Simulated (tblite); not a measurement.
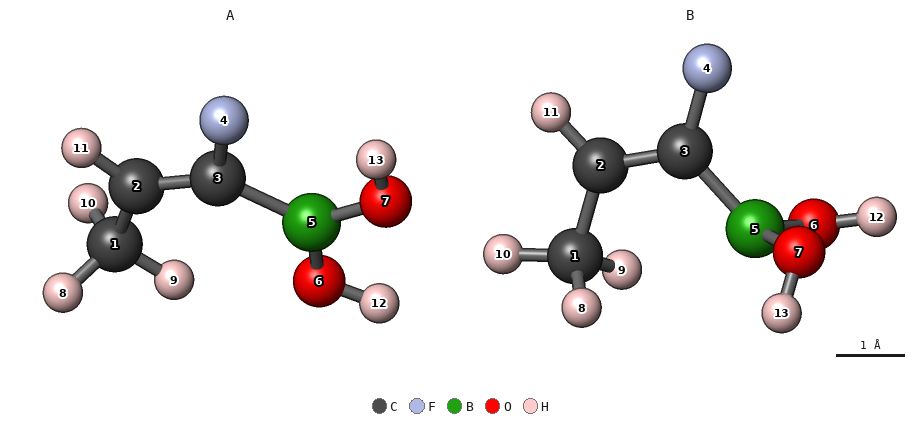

Two geometries of C3H6BFO2, drawn at one scale. One is the start of a relaxation, the other its converged end. The picture is a ball-and-stick view, seen at a tilt.

Theory: tblite, GFN2-xTB geometry optimisation, gas phase. 

> Which one is relaxed?

Structure A is the relaxed one. The largest move after the best rigid fit is that of H13, 2.42 Å. Largest moves by element: H 2.42 Å, F 1.28 Å, O 1.11 Å, C 0.55 Å, B 0.28 Å. Some distances before and after: B5–O6 1.469 → 1.350 Å, B5–O7 1.458 → 1.356 Å, O7–H13 0.999 → 0.958 Å, C1–H10 1.129 → 1.090 Å. Bond angles that change, for instance: C2–C3–B5 119.7° → 132.5°, F4–C3–B5 121.3° → 111.7°, C3–B5–O6 114.3° → 120.6°. Among other motions, groups turn about C1–C2 by about 55°. The energy falls by 42.1 kcal/mol in 151 geometry steps. Cost: 1.2 s on 1 thread of Arm Neoverse N1, on a shared host.
